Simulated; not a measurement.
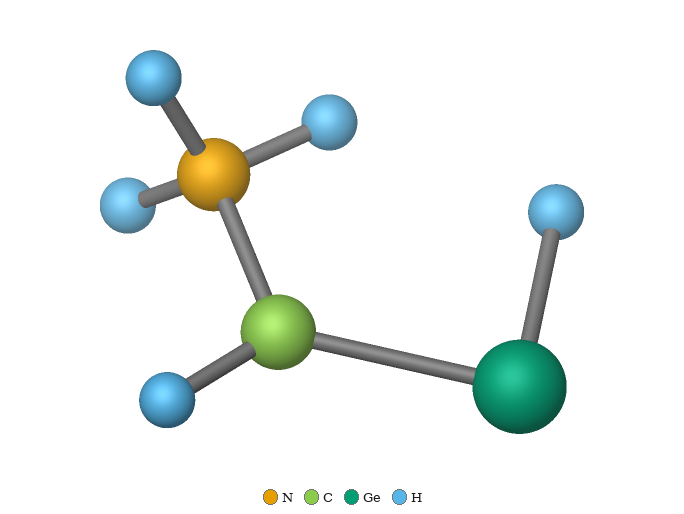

Figure made from data computed with an electronic-structure code.

Ball-and-stick drawing of a structure. Every bond is drawn as one stick, whatever its order.

Describe the molecule.

The molecule is CH₅GeN. This geometry has Cs symmetry. Coordination: 1 N tetrahedral; 1 C trigonal planar; 1 Ge bent.

Run time: the PBE0-D4/def2-TZVP run behind this (8 atoms in its input) took 24 s of wall time on 2 threads of Arm Neoverse V1. The host was shared, so the time is rough. The program was a development build.
